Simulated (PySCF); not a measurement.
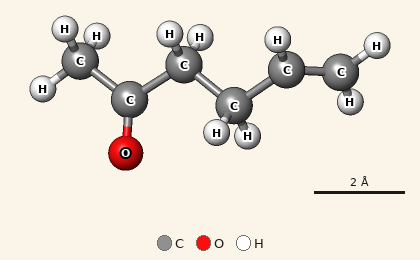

**Figure 1.** The structure (ball-and-stick view, seen at a tilt). Bond lengths as drawn: C–C 1.32 to 1.53 Å, C–H 1.08 to 1.09 Å and C–O 1.20 Å.

## NMR shielding calculation, with input and output: C6H10O

- system: C6H10O (5-hexen-2-one), SMILES C=CCCC(C)=O
- method: GIAO PBE/pcSseg-1 NMR shielding, non-relativistic, gas phase (PySCF 2.14.0)

The geometry comes from this level: GFN2-xTB. Figures and captions count atoms from 1; the log counts them from 0 in places.

## Input file
```
{"job": {"kind": "nmr", "xc": "PBE", "basis": "pcSseg-1", "pop": true}, "charge": 0, "multiplicity": 1}
C     -3.126898    -0.133541     0.405668
C     -2.081574     0.438871    -0.160229
C     -0.823199    -0.277463    -0.529190
C      0.372573     0.280131     0.246892
C      1.671724    -0.407728    -0.118628
C      2.866647     0.064939     0.675669
O      1.749769    -1.255772    -0.968893
H     -3.139576    -1.187366     0.631097
H     -4.014251     0.419370     0.662567
H     -2.092438     1.499863    -0.377451
H     -0.629237    -0.158526    -1.598325
H     -0.920782    -1.344574    -0.325053
H      0.485362     1.349177     0.047241
H      0.207452     0.167523     1.321254
H      2.695440    -0.103688     1.736502
H      3.013526     1.132190     0.524704
H      3.758464    -0.471377     0.362498
```

The first line tells a small driver script what to run in PySCF; the rest is the geometry in Å.

Run as:
```bash
OMP_NUM_THREADS=1 python <driver script> task.json out
```

## What the program printed
```
coarse grid: 13808 points
cycle   1  E = -309.1518806736  dE =  6.675e-01  |g| = 9.553e-01  |ddm| = 3.647e+00
cycle   2  E = -308.2761079016  dE =  8.758e-01  |g| = 2.209e+00  |ddm| = 4.225e+00
cycle   3  E = -309.2998570413  dE = -1.024e+00  |g| = 4.696e-01  |ddm| = 3.752e+00
cycle   4  E = -309.3499835725  dE = -5.013e-02  |g| = 7.619e-02  |ddm| = 4.491e-01
cycle   5  E = -309.3511937126  dE = -1.210e-03  |g| = 2.543e-02  |ddm| = 7.612e-02
cycle   6  E = -309.3512853766  dE = -9.166e-05  |g| = 1.593e-02  |ddm| = 3.212e-02
cycle   7  E = -309.3513488380  dE = -6.346e-05  |g| = 4.211e-03  |ddm| = 1.484e-02
cycle   8  E = -309.3513533420  dE = -4.504e-06  |g| = 8.154e-04  |ddm| = 4.465e-03
final grid: 132176 points
cycle   9  E = -309.4248023074  dE =  2.874e-06  |g| = 2.173e-02  |ddm| = 3.822e-02
cycle  10  E = -309.4242803008  dE =  5.220e-04  |g| = 5.560e-02  |ddm| = 5.882e-02
cycle  11  E = -309.4248880834  dE = -6.078e-04  |g| = 8.495e-03  |ddm| = 4.898e-02
cycle  12  E = -309.4249040908  dE = -1.601e-05  |g| = 5.678e-04  |ddm| = 7.611e-03
cycle  13  E = -309.4249041569  dE = -6.611e-08  |g| = 2.839e-04  |ddm| = 9.518e-04
cycle  14  E = -309.4249041752  dE = -1.823e-08  |g| = 9.246e-05  |ddm| = 2.631e-04
cycle  15  E = -309.4249041774  dE = -2.194e-09  |g| = 2.241e-05  |ddm| = 9.609e-05
cycle  16  E = -309.4249041775  dE = -1.226e-10  |g| = 4.961e-06  |ddm| = 2.282e-05
```

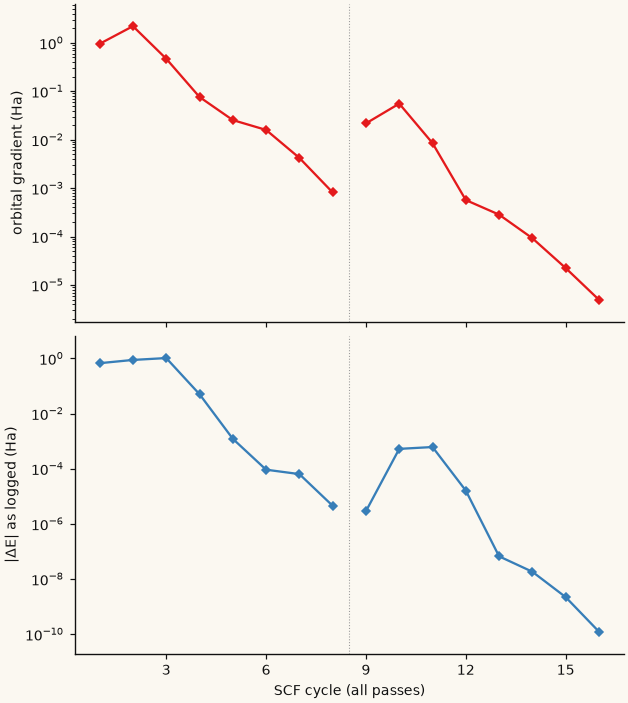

**Figure 2.** Convergence of the self-consistent field: orbital gradient and size of the energy change against the SCF cycle. The dotted line marks the change from a coarse to the final integration grid. The first 8 cycles use a coarse grid, the final grid takes over at cycle 9, and the field converges after 16 cycles in all.

```
converged SCF energy = -309.4249041775

GIAO shielding tensors (ppm)
atom      isotropic    diamagn.    paramagn.     s11        s22        s33       span
  0 C       63.462     252.194    -188.733    -42.612     81.172    151.825    194.437
  1 C       35.714     255.923    -220.209    -83.150     39.662    150.632    233.782
  2 C      145.756     247.469    -101.713    134.546    137.145    165.576     31.030
  3 C      133.848     256.854    -123.007    108.606    118.461    174.476     65.871
  4 C      -26.379     249.204    -275.583   -105.630    -67.237     93.730    199.360
  5 C      150.395     251.799    -101.404    129.207    130.869    191.109     61.903
  6 O     -328.170     402.553    -730.723   -915.933   -406.340    337.763   1253.695
  7 H       26.264      31.672      -5.408     22.933     25.966     29.893      6.960
  8 H       26.457      28.196      -1.739     23.542     25.658     30.172      6.631
  9 H       25.515      31.631      -6.116     23.213     24.853     28.478      5.265
 10 H       29.115      31.962      -2.848     25.482     28.487     33.375      7.893
 11 H       29.568      33.715      -4.148     26.072     29.515     33.115      7.043
 12 H       29.096      34.389      -5.294     25.510     29.460     32.317      6.807
 13 H       29.272      34.619      -5.347     25.701     29.426     32.690      6.989
 14 H       29.344      29.749      -0.405     26.311     29.460     32.261      5.950
 15 H       29.314      29.501      -0.187     26.210     29.423     32.309      6.098
 16 H       29.768      27.681       2.087     26.785     27.811     34.709      7.924
```

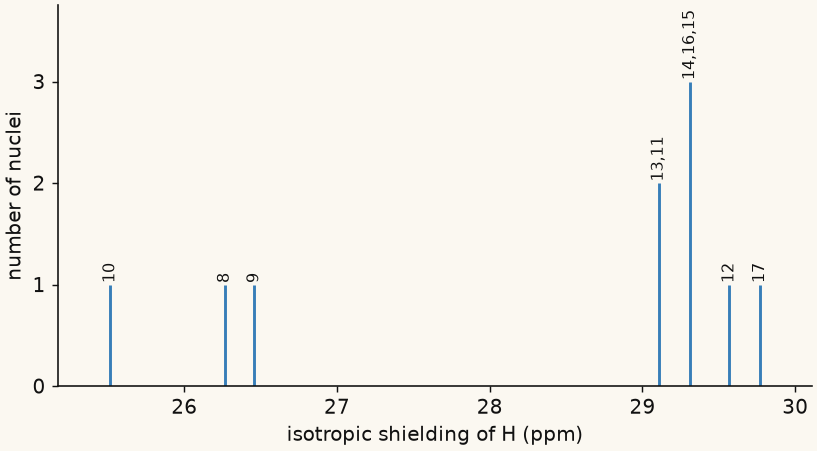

**Figure 3.** Isotropic shieldings of the hydrogen nuclei in this fixed geometry, labelled by atom number; shielding grows to the right, so chemical shift grows to the left. The least shielded is H10 (25.5 ppm), the most shielded H17 (29.8 ppm).

## Results in brief

- outcome: converged
- total energy: −309.424904 hartree
- HOMO: −5.64 eV
- LUMO: −1.52 eV
- dipole moment: 2.60 D
- isotropic shielding, C: −26.4 to 150.4 ppm
- isotropic shielding, O: −328.2 ppm
- isotropic shielding, H: 25.5 to 29.8 ppm
- hardware: 1 CPU thread, shared host
- wall time: 30 s
- peak memory: 0.62 GiB

Settings chosen away from the usual ones: PBE/pcSseg-1.

Hardware used: one thread of Arm Neoverse V2. The machine was shared with other jobs.
